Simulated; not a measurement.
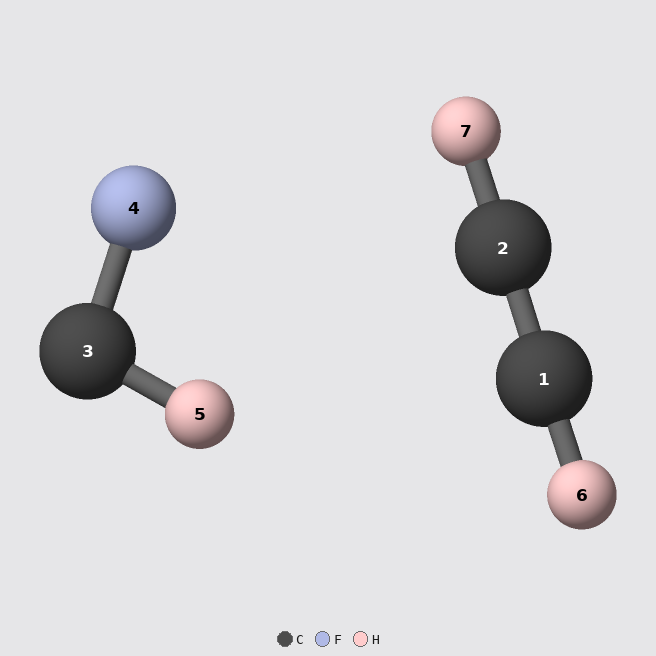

The atoms are numbered. Computed geometry: PBE0-D4/def2-TZVP optimisation. No frequency run is at hand to confirm it as a minimum.

Which atoms are bonded, and how long are the bonds?

```
 bond  length (Å)
C1–C2       1.197
C1–H6       1.065
C2–H7       1.065
C3–F4       1.303
C3–H5       1.124
```

Cost: the PBE0-D4/def2-TZVP run behind this (7 atoms in its input) needed 15 s of wall time on 2 threads of Arm Neoverse V2. The host was shared with other jobs. The program was a development build.
